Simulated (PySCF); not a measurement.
## AsO₂: single-point calculation

The run: single-point calculation of AsO₂, multiplicity 2. Method and program: UHF/x2c-svpall, mp2 (PySCF 2.14.0).

Some settings of this run were made unusual or wrong on purpose.

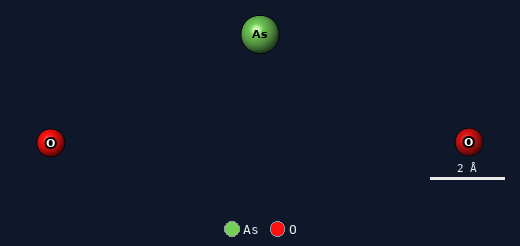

*The structure (ball-and-stick view, seen at a tilt).*

### Input
```python
from pyscf import gto, scf, mp

mol = gto.M(
    atom='As 0.878 0 0; O -2.056 0 5.8064; O -2.056 0 -5.8064',
    basis='x2c-svpall',
    charge=0,
    spin=1,
    verbose=3,
)
mf = scf.UHF(mol)
mf = mf.sfx2c1e()
mf.kernel()
mp.MP2(mf, frozen=11).kernel()
mf.dip_moment()
print('orbital energies (hartree):', [e[max(0, n-3):n+3].round(4) for e, n in zip(mf.mo_energy, mol.nelec)])
```

Run on 1 CPU thread, shared host.

Command:
```bash
OMP_NUM_THREADS=1 python input.py
```

### The program's output
```
WARN: HOMO -0.393546031253603 >= LUMO -0.393546031253603

WARN: HOMO -0.161930627935552 >= LUMO -0.161930627934658

WARN: HOMO -0.226929343118725 >= LUMO -0.226840445417413

WARN: HOMO -0.292238794601312 >= LUMO -0.29260128620611

WARN: HOMO -0.267090229198306 >= LUMO -0.266336437249881

WARN: HOMO -0.290299209354375 >= LUMO -0.289511104414938

converged SCF energy = -2408.10688131664  <S^2> = 3.7879667  2S+1 = 4.0189385
E(UMP2) = -2408.48053103515  E_corr = -0.373649718509907
E(SCS-UMP2) = -2408.46592335534  E_corr = -0.359042038699823
Dipole moment(X, Y, Z, Debye): -0.00381,  0.00000, -0.00026
orbital energies (hartree): [array([-0.6057, -0.5665, -0.333 ,  0.0455,  0.0456,  0.0947]), array([-0.5175, -0.3505, -0.3505,  0.0296,  0.0947,  0.1292])]
```

### Outcome

```tsv
quantity	value
outcome	converged
SCF energy	−2408.106881 hartree
⟨S²⟩	3.788
dipole moment	0.00 D
wall time	2.5 s
```

Some settings of this run were drawn to be unusual or wrong. It converged; results that depend on the unusual settings are not reference values. ⟨S²⟩ is 3.79 against 0.75 for a pure state: the solution is spin-contaminated.

Hardware used: one thread of Arm Neoverse N1. The machine was shared with other jobs.
